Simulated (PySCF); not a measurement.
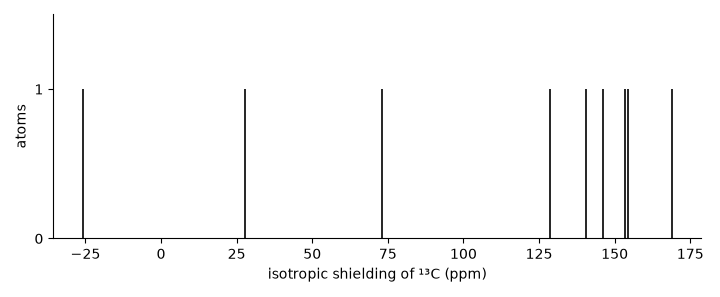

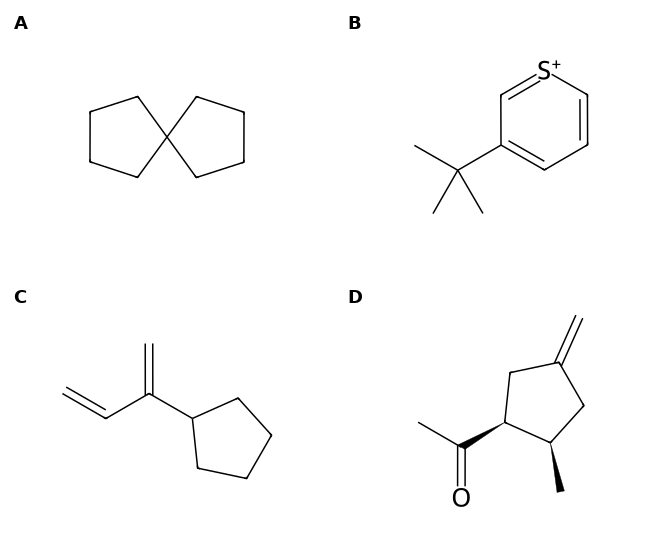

The sticks are computed shieldings of one of the molecules, for one fixed geometry (GFN2-xTB) with near-equal lines merged to their mean. Low shielding means a high chemical shift. Method: GIAO PBE0/pcSseg-1 NMR shielding, non-relativistic, gas phase (PySCF 2.14.0).

### Match the spectrum to a structure.

D, `C=C1C[C@@H](C)[C@@H](C(C)=O)C1`. Its 9 C atoms give lines at −25.9, 27.8, 72.9, 128.5, 140.5, 146.1, 153.5, 154.3, 168.8 ppm.

Run times: 4 timed runs behind this (PBE0/pcSseg-1 NMR shielding; inputs of 23 to 25 atoms) took 41 to 59 s of wall time each, on one thread (processor not recorded).
